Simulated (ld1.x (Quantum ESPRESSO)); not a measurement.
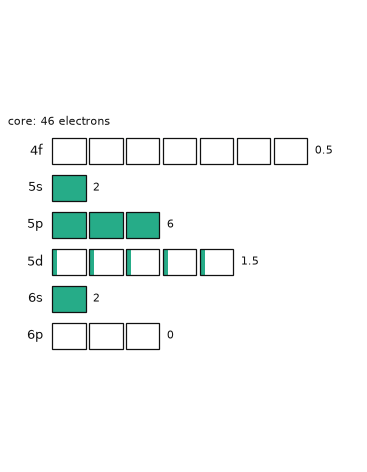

Figure 1. The valence shells of the reference configuration: a box for each of the 2l + 1 orbitals, shaded by the share of the shell that is filled, with the electron count at the right.

## Ce: pseudopotential generation

Cerium (Ce, Z = 58), core [Kr] 4d10, reference valence 4f0.5 5s2 5p6 5d1.5 6s2 6p0, valence charge 12. Level asked for: ultrasoft potential, PBE, fully relativistic, made with ld1.x (Quantum ESPRESSO) 7.5.

Input:
```
 &input
   title='Ce', zed=58., rel=2, dft='PBE', iswitch=3,
   config='[Xe] 4f0.5 5d1.5 6s2 6p0', rel_dist='average',
   nld=7, rlderiv=3.55, eminld=-5.0, emaxld=5.0, deld=0.02
 /
 &inputp
   pseudotype=3, tm=.true., lloc=-2, rcloc=2.10,
   nlcc=.true., new_core_ps=.true.,
   file_pseudopw='Ce.UPF', file_wfcaegen='ae.wfc', file_wfcncgen='nc.wfc', file_beta='beta', file_chi='chi', file_wfcusgen='us.wfc'
 /
8
5S  1  0   2.00   0.00  2.15  2.35  0.0
6S  2  0   2.00   0.00  2.15  2.35  0.0
5P  2  1   6.00   0.00  3.05  3.25  0.0
6P  3  1   0.00   0.00  3.05  3.25  0.0
5D  3  2   1.50   0.00  2.25  2.35  0.0
5D  3  2   0.00   0.45  2.25  2.35  0.0
4F  4  3   0.50   0.00  1.35  1.90  0.0
4F  4  3   0.00   0.05  1.35  1.90  0.0
 &test
   configts(1)='4f0.5 5s2 5p6 5d1.5 6s2 6p0'
 /
```

Hardware: 1 CPU thread, shared host.

Command:
```bash
ld1.x < Ce.in > Ce.out
```

The program's output:
```
     Program LD1 v.7.5
     --------------------------- All-electron run ----------------------------

     Ce
     dirac relativistic calculation

     atomic number is 58.00
     dft =PBE   lsd =0 sic =0 latt =0  beta=0.20 tr2=1.0E-14
     Exchange-correlation= PBE
                           (   1   4   3   4   0   0   0)
     mesh =1255 r(mesh) = 100.94310 a.u. xmin = -7.00 dx = 0.01250
     1 Ry =  13.60569312 eV, c = 137.03599908

     n l j   nl                  e(Ry)          e(Ha)          e(eV)
     Spin orbit split results
     1 0 0.5 1S 1( 2.00)     -2957.5483     -1478.7742    -40239.4949
     2 0 0.5 2S 1( 2.00)      -473.5864      -236.7932     -6443.4717
     2 1 0.5 2P 1( 2.00)      -447.1181      -223.5591     -6083.3521
     2 1 1.5 2P 1( 4.00)      -414.2956      -207.1478     -5636.7783
     3 0 0.5 3S 1( 2.00)      -102.2479       -51.1239     -1391.1533
     3 1 0.5 3P 1( 2.00)       -91.0461       -45.5231     -1238.7458
     3 1 1.5 3P 1( 4.00)       -84.5968       -42.2984     -1150.9979
     4 0 0.5 4S 1( 2.00)       -20.9220       -10.4610      -284.6582
     4 1 0.5 4P 1( 2.00)       -16.7580        -8.3790      -228.0047
     4 1 1.5 4P 1( 4.00)       -15.3668        -7.6834      -209.0754
     3 2 1.5 3D 1( 4.00)       -65.0223       -32.5111      -884.6733
     3 2 2.5 3D 1( 6.00)       -63.6378       -31.8189      -865.8369
     5 0 0.5 5S 1( 2.00)        -3.1005        -1.5503       -42.1850
     5 1 0.5 5P 1( 2.00)        -1.9471        -0.9735       -26.4915
     5 1 1.5 5P 1( 4.00)        -1.7371        -0.8686       -23.6346
     4 2 1.5 4D 1( 4.00)        -8.5282        -4.2641      -116.0316
     4 2 2.5 4D 1( 6.00)        -8.2833        -4.1417      -112.7004
     4 3 2.5 4F 1( 0.21)        -0.6236        -0.3118        -8.4839
     4 3 3.5 4F 1( 0.29)        -0.5974        -0.2987        -8.1281
     5 2 1.5 5D 1( 0.60)        -0.2721        -0.1360        -3.7014
     5 2 2.5 5D 1( 0.90)        -0.2553        -0.1276        -3.4729
     6 0 0.5 6S 1( 2.00)        -0.2849        -0.1425        -3.8767
     6 1 0.5 6P 1( 0.00)        -0.1109        -0.0555        -1.5089
     6 1 1.5 6P 1( 0.00)        -0.0969        -0.0484        -1.3180
     Averaged results
     1 0     1S 1( 2.00)     -2957.5483     -1478.7742    -40239.4949
     2 0     2S 1( 2.00)      -473.5864      -236.7932     -6443.4717
     2 1     2P 1( 6.00)      -425.2364      -212.6182     -5785.6363
     3 0     3S 1( 2.00)      -102.2479       -51.1239     -1391.1533
     3 1     3P 1( 6.00)       -86.7466       -43.3733     -1180.2472
     4 0     4S 1( 2.00)       -20.9220       -10.4610      -284.6582
     4 1     4P 1( 6.00)       -15.8305        -7.9153      -215.3852
     3 2     3D 1(10.00)       -64.1916       -32.0958      -873.3715
     5 0     5S 1( 2.00)        -3.1005        -1.5503       -42.1850
     5 1     5P 1( 6.00)        -1.8071        -0.9036       -24.5869
     4 2     4D 1(10.00)        -8.3813        -4.1906      -114.0329
     4 3     4F 1( 0.50)        -0.6086        -0.3043        -8.2806
     5 2     5D 1( 1.50)        -0.2620        -0.1310        -3.5643
     6 0     6S 1( 2.00)        -0.2849        -0.1425        -3.8767
     6 1     6P 1( 0.00)        -0.1015        -0.0508        -1.3817

     final scf error:  3.0E-15 reached in  26 iterations

     Etot =  -17730.246387 Ry,   -8865.123194 Ha, -241232.291343 eV

     Ekin =   19023.933242 Ry,    9511.966621 Ha,  258833.797687 eV
     Encl =  -43173.611695 Ry,  -21586.805847 Ha, -587406.911731 eV
     Eh   =    6839.164630 Ry,    3419.582315 Ha,   93051.575175 eV
     Exc  =    -419.732565 Ry,    -209.866283 Ha,   -5710.752473 eV

     normalization and overlap integrals

     s(1S/1S) =  1.000000  <r> =   0.0246  <r2> =    0.0008  r(max) =   0.0158
     s(2S/2S) =  1.000000  <r> =   0.1047  <r2> =    0.0130  r(max) =   0.0887
     s(2P/2P) =  1.000000  <r> =   0.0880  <r2> =    0.0095  r(max) =   0.0682
     s(2P/2P) =  1.000000  <r> =   0.0942  <r2> =    0.0108  r(max) =   0.0735
     s(3S/3S) =  1.000000  <r> =   0.2783  <r2> =    0.0886  r(max) =   0.2534
     s(3P/3P) =  1.000000  <r> =   0.2681  <r2> =    0.0835  r(max) =   0.2410
     s(3P/3P) =  1.000000  <r> =   0.2802  <r2> =    0.0911  r(max) =   0.2534
     s(4S/4S) =  1.000000  <r> =   0.6364  <r2> =    0.4570  r(max) =   0.5928
     s(4P/4P) =  1.000000  <r> =   0.6550  <r2> =    0.4878  r(max) =   0.6002
     s(4P/4P) =  1.000000  <r> =   0.6819  <r2> =    0.5285  r(max) =   0.6232
     s(3D/3D) =  1.000000  <r> =   0.2514  <r2> =    0.0746  r(max) =   0.2049
     s(3D/3D) =  1.000000  <r> =   0.2552  <r2> =    0.0767  r(max) =   0.2074
     s(5S/5S) =  1.000000  <r> =   1.5027  <r2> =    2.5351  r(max) =   1.3697
     s(5P/5P) =  1.000000  <r> =   1.6798  <r2> =    3.1941  r(max) =   1.4763
     s(5P/5P) =  1.000000  <r> =   1.7593  <r2> =    3.5060  r(max) =   1.5520
     s(4D/4D) =  1.000000  <r> =   0.7357  <r2> =    0.6274  r(max) =   0.6470
     s(4D/4D) =  1.000000  <r> =   0.7452  <r2> =    0.6436  r(max) =   0.6551
     s(4F/4F) =  1.000000  <r> =   1.0413  <r2> =    1.4058  r(max) =   0.6974
     s(4F/4F) =  1.000000  <r> =   1.0511  <r2> =    1.4346  r(max) =   0.6974
     s(5D/5D) =  1.000000  <r> =   2.7631  <r2> =    9.1707  r(max) =   2.0690
     s(5D/5D) =  1.000000  <r> =   2.8274  <r2> =    9.6188  r(max) =   2.1214
     s(6S/6S) =  1.000000  <r> =   4.2542  <r2> =   20.4959  r(max) =   3.6769
     s(6P/6P) =  1.000000  <r> =   5.5964  <r2> =   35.9619  r(max) =   4.6046
     s(6P/6P) =  1.000000  <r> =   5.8935  <r2> =   39.8902  r(max) =   4.8407

     ------------------------ End of All-electron run ------------------------

     --------------------- Generating US pseudopotential ---------------------

      Generating local potential from pseudized AE potential:
      Matching radius rcloc =   2.1000
      Enforcing V''(0)=0 (lloc=-2)

      Local pseudo, rcloc= 2.095 Estimated cut-off energy=     7.23 Ry

      Computing core charge for nlcc:

       r > 1.09 : true rho core
      Core charge pseudized with two Bessel functions
      Integrated core pseudo-charge :  21.69

     Fully relativistic calculation: |psi|^2

     Wfc 5S LC norm =  0.99978417 SC norm =  0.00021582 missing  0.00000001

     Wfc 6S LC norm =  0.99997288 SC norm =  0.00002554 missing  0.00000157

     Wfc 5P LC norm =  0.99982646 SC norm =  0.00017352 missing  0.00000002

     Wfc 5P LC norm =  0.99984067 SC norm =  0.00015923 missing  0.00000010

     Wfc 6P LC norm =  0.99998504 SC norm =  0.00001471 missing  0.00000024

     Wfc 6P LC norm =  0.99998649 SC norm =  0.00001137 missing  0.00000214

     Wfc 5D LC norm =  0.99993159 SC norm =  0.00006839 missing  0.00000002

     Wfc 5D LC norm =  0.99993449 SC norm =  0.00006343 missing  0.00000208

     Wfc 4F LC norm =  0.99963866 SC norm =  0.00036134 missing  0.00000000

     Wfc 4F LC norm =  0.99964349 SC norm =  0.00035645 missing  0.00000006

      Wfc   5S  rcut= 2.148  Using Troullier-Martins method
      Wfc-us  5S rcutus= 2.374  Estimated cut-off energy=     9.81 Ry

      Wfc   6S  rcut= 2.148  Using Troullier-Martins method
      Wfc-us  6S rcutus= 2.374  Estimated cut-off energy=    19.65 Ry

      Wfc   5P  rcut= 3.048  Using Troullier-Martins method
      Wfc-us  5P rcutus= 3.286  Estimated cut-off energy=     8.26 Ry

      Wfc   5P  rcut= 3.048  Using Troullier-Martins method
      Wfc-us  5P rcutus= 3.286  Estimated cut-off energy=     8.18 Ry

      Wfc   6P  rcut= 3.048  Using Troullier-Martins method
      Wfc-us  6P rcutus= 3.286  Estimated cut-off energy=    15.46 Ry

      Wfc   6P  rcut= 3.048  Using Troullier-Martins method
      Wfc-us  6P rcutus= 3.286  Estimated cut-off energy=    15.33 Ry

      Wfc   5D  rcut= 2.258  Using Troullier-Martins method
      Wfc-us  5D rcutus= 2.374  Estimated cut-off energy=    19.99 Ry

      Wfc   5D  rcut= 2.258  Using Troullier-Martins method
      Wfc-us  5D rcutus= 2.374  Estimated cut-off energy=    19.94 Ry

      Wfc   5D  rcut= 2.258  Using Troullier-Martins method
      Wfc-us  5D rcutus= 2.374  Estimated cut-off energy=    21.94 Ry

      Wfc   5D  rcut= 2.258  Using Troullier-Martins method
      Wfc-us  5D rcutus= 2.374  Estimated cut-off energy=    21.76 Ry

      Wfc   4F  rcut= 1.336  Using Troullier-Martins method
      Wfc-us  4F rcutus= 1.896  Estimated cut-off energy=    44.73 Ry

      Wfc   4F  rcut= 1.336  Using Troullier-Martins method
      Wfc-us  4F rcutus= 1.896  Estimated cut-off energy=    44.69 Ry

      Wfc   4F  rcut= 1.336  Using Troullier-Martins method
      Wfc-us  4F rcutus= 1.896  Estimated cut-off energy=    70.40 Ry

      Wfc   4F  rcut= 1.336  Using Troullier-Martins method
      Wfc-us  4F rcutus= 1.896  Estimated cut-off energy=    69.45 Ry

     ------------------- End of pseudopotential generation -------------------

     --------------------------- All-electron run ----------------------------

     Ce
     dirac relativistic calculation

     atomic number is 58.00
     dft =PBE   lsd =0 sic =0 latt =0  beta=0.20 tr2=1.0E-14
     Exchange-correlation= PBE
                           (   1   4   3   4   0   0   0)
     mesh =1255 r(mesh) = 100.94310 a.u. xmin = -7.00 dx = 0.01250
     1 Ry =  13.60569312 eV, c = 137.03599908

     n l j   nl                  e(Ry)          e(Ha)          e(eV)
     Spin orbit split results
     1 0 0.5 1S 1( 2.00)     -2957.5483     -1478.7742    -40239.4949
     2 0 0.5 2S 1( 2.00)      -473.5864      -236.7932     -6443.4717
     2 1 0.5 2P 1( 2.00)      -447.1181      -223.5591     -6083.3521
     2 1 1.5 2P 1( 4.00)      -414.2956      -207.1478     -5636.7783
     3 0 0.5 3S 1( 2.00)      -102.2479       -51.1239     -1391.1533
     3 1 0.5 3P 1( 2.00)       -91.0461       -45.5231     -1238.7458
     3 1 1.5 3P 1( 4.00)       -84.5968       -42.2984     -1150.9979
     4 0 0.5 4S 1( 2.00)       -20.9220       -10.4610      -284.6582
     4 1 0.5 4P 1( 2.00)       -16.7580        -8.3790      -228.0047
     4 1 1.5 4P 1( 4.00)       -15.3668        -7.6834      -209.0754
     3 2 1.5 3D 1( 4.00)       -65.0223       -32.5111      -884.6733
     3 2 2.5 3D 1( 6.00)       -63.6378       -31.8189      -865.8369
     5 0 0.5 5S 1( 2.00)        -3.1005        -1.5503       -42.1850
     5 1 0.5 5P 1( 2.00)        -1.9471        -0.9735       -26.4915
     5 1 1.5 5P 1( 4.00)        -1.7371        -0.8686       -23.6346
     4 2 1.5 4D 1( 4.00)        -8.5282        -4.2641      -116.0316
     4 2 2.5 4D 1( 6.00)        -8.2833        -4.1417      -112.7004
     4 3 2.5 4F 1( 0.21)        -0.6236        -0.3118        -8.4839
     4 3 3.5 4F 1( 0.29)        -0.5974        -0.2987        -8.1281
     5 2 1.5 5D 1( 0.60)        -0.2721        -0.1360        -3.7014
     5 2 2.5 5D 1( 0.90)        -0.2553        -0.1276        -3.4729
     6 0 0.5 6S 1( 2.00)        -0.2849        -0.1425        -3.8767
     6 1 0.5 6P 1( 0.00)        -0.1109        -0.0555        -1.5089
     6 1 1.5 6P 1( 0.00)        -0.0969        -0.0484        -1.3180
     Averaged results
     1 0     1S 1( 2.00)     -2957.5483     -1478.7742    -40239.4949
     2 0     2S 1( 2.00)      -473.5864      -236.7932     -6443.4717
     2 1     2P 1( 6.00)      -425.2364      -212.6182     -5785.6363
     3 0     3S 1( 2.00)      -102.2479       -51.1239     -1391.1533
     3 1     3P 1( 6.00)       -86.7466       -43.3733     -1180.2472
     4 0     4S 1( 2.00)       -20.9220       -10.4610      -284.6582
     4 1     4P 1( 6.00)       -15.8305        -7.9153      -215.3852
     3 2     3D 1(10.00)       -64.1916       -32.0958      -873.3715
     5 0     5S 1( 2.00)        -3.1005        -1.5503       -42.1850
     5 1     5P 1( 6.00)        -1.8071        -0.9036       -24.5869
     4 2     4D 1(10.00)        -8.3813        -4.1906      -114.0329
     4 3     4F 1( 0.50)        -0.6086        -0.3043        -8.2806
     5 2     5D 1( 1.50)        -0.2620        -0.1310        -3.5643
     6 0     6S 1( 2.00)        -0.2849        -0.1425        -3.8767
     6 1     6P 1( 0.00)        -0.1015        -0.0508        -1.3817

     final scf error:  3.0E-15 reached in  26 iterations

     Etot =  -17730.246387 Ry,   -8865.123194 Ha, -241232.291343 eV

     Ekin =   19023.933242 Ry,    9511.966621 Ha,  258833.797687 eV
     Encl =  -43173.611695 Ry,  -21586.805847 Ha, -587406.911731 eV
     Eh   =    6839.164630 Ry,    3419.582315 Ha,   93051.575175 eV
     Exc  =    -419.732565 Ry,    -209.866283 Ha,   -5710.752473 eV

     normalization and overlap integrals

     s(1S/1S) =  1.000000  <r> =   0.0246  <r2> =    0.0008  r(max) =   0.0158
     s(2S/2S) =  1.000000  <r> =   0.1047  <r2> =    0.0130  r(max) =   0.0887
     s(2P/2P) =  1.000000  <r> =   0.0880  <r2> =    0.0095  r(max) =   0.0682
     s(2P/2P) =  1.000000  <r> =   0.0942  <r2> =    0.0108  r(max) =   0.0735
     s(3S/3S) =  1.000000  <r> =   0.2783  <r2> =    0.0886  r(max) =   0.2534
     s(3P/3P) =  1.000000  <r> =   0.2681  <r2> =    0.0835  r(max) =   0.2410
     s(3P/3P) =  1.000000  <r> =   0.2802  <r2> =    0.0911  r(max) =   0.2534
     s(4S/4S) =  1.000000  <r> =   0.6364  <r2> =    0.4570  r(max) =   0.5928
     s(4P/4P) =  1.000000  <r> =   0.6550  <r2> =    0.4878  r(max) =   0.6002
     s(4P/4P) =  1.000000  <r> =   0.6819  <r2> =    0.5285  r(max) =   0.6232
     s(3D/3D) =  1.000000  <r> =   0.2514  <r2> =    0.0746  r(max) =   0.2049
     s(3D/3D) =  1.000000  <r> =   0.2552  <r2> =    0.0767  r(max) =   0.2074
     s(5S/5S) =  1.000000  <r> =   1.5027  <r2> =    2.5351  r(max) =   1.3697
     s(5P/5P) =  1.000000  <r> =   1.6798  <r2> =    3.1941  r(max) =   1.4763
     s(5P/5P) =  1.000000  <r> =   1.7593  <r2> =    3.5060  r(max) =   1.5520
     s(4D/4D) =  1.000000  <r> =   0.7357  <r2> =    0.6274  r(max) =   0.6470
     s(4D/4D) =  1.000000  <r> =   0.7452  <r2> =    0.6436  r(max) =   0.6551
     s(4F/4F) =  1.000000  <r> =   1.0413  <r2> =    1.4058  r(max) =   0.6974
     s(4F/4F) =  1.000000  <r> =   1.0511  <r2> =    1.4346  r(max) =   0.6974
     s(5D/5D) =  1.000000  <r> =   2.7631  <r2> =    9.1707  r(max) =   2.0690
     s(5D/5D) =  1.000000  <r> =   2.8274  <r2> =    9.6188  r(max) =   2.1214
     s(6S/6S) =  1.000000  <r> =   4.2542  <r2> =   20.4959  r(max) =   3.6769
     s(6P/6P) =  1.000000  <r> =   5.5964  <r2> =   35.9619  r(max) =   4.6046
     s(6P/6P) =  1.000000  <r> =   5.8935  <r2> =   39.8902  r(max) =   4.8407

     ------------------------ End of All-electron run ------------------------

     Computing logarithmic derivative in   3.56380

       Warning: n=2, l=1 expected 0 nodes, found 1
       Setting wfc to zero for this iteration
       (This warning will only be printed once per wavefunction)

       Zero norm: self consistency problem; state:  4 (l=  1, j=0.5)

       Warning: n=1, l=0 expected 0 nodes, found 2
       Setting wfc to zero for this iteration
       (This warning will only be printed once per wavefunction)

       Warning: n=4, l=3 expected 0 nodes, found 1
       Setting wfc to zero for this iteration
       (This warning will only be printed once per wavefunction)

       Zero norm: self consistency problem; state:  4 (l=  1, j=0.5)
       Zero norm: self consistency problem; state:  1 (l=  3, j=2.5)
       Zero norm: self consistency problem; state:  2 (l=  3, j=3.5)
       Zero norm: self consistency problem; state:  4 (l=  1, j=0.5)
       Zero norm: self consistency problem; state:  1 (l=  3, j=2.5)
       Zero norm: self consistency problem; state:  2 (l=  3, j=3.5)
       Zero norm: self consistency problem; state:  4 (l=  1, j=0.5)

 %%%%%%%%%%%%%%%%%%%%%%%%%%%%%%%%%%%%%%%%%%%%%%%%%%%%%%%%%%%%%%%%%%%%%%%%%%%%%%
     Error in routine chargeps (1):
     negative rho
 %%%%%%%%%%%%%%%%%%%%%%%%%%%%%%%%%%%%%%%%%%%%%%%%%%%%%%%%%%%%%%%%%%%%%%%%%%%%%%

     stopping ...
```

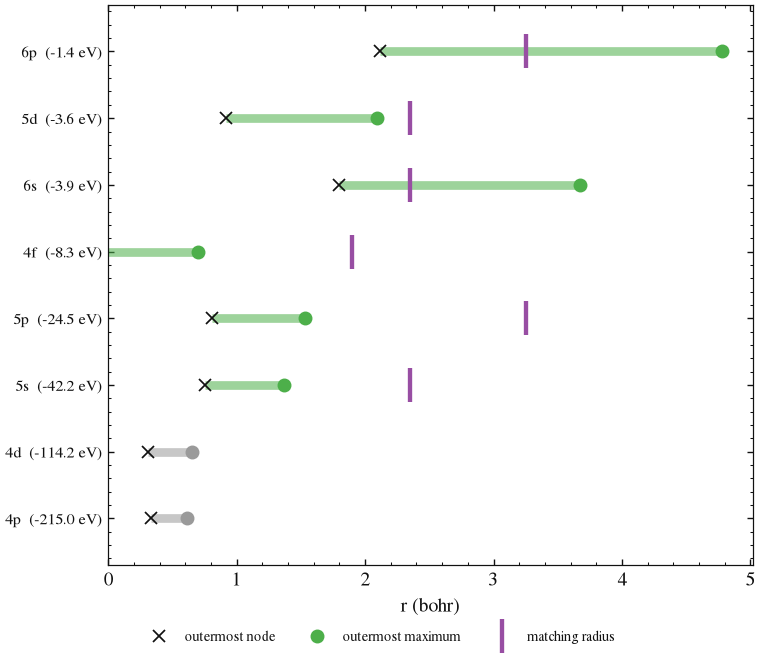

Figure 2. Outer shells of the all-electron reference atom: each bar runs from the outermost node (or the nucleus) to the outermost maximum of u(r); the tick is the radius chosen for the pseudo-wave. Shells without a tick have no pseudo-wave of their own. Levels, nodes and maxima are from ld1.x, scalar-relativistic.

- Radii against the shells: 5s: 2.35 bohr, outside the maximum; 5p: 3.25 bohr, outside the maximum; 4f: 1.90 bohr, outside the maximum; 6s: 2.35 bohr, between node and maximum; 5d: 2.35 bohr, outside the maximum; 6p: 3.25 bohr, between node and maximum.

Outcome:

- outcome: ended with an error
- wall time: 1.2 s

Diagnosis:

The generator stopped with the message “chargeps: negative rho”. In words: the spherical valence density built from the smooth waves and the augmentation charge turned negative at some radius.
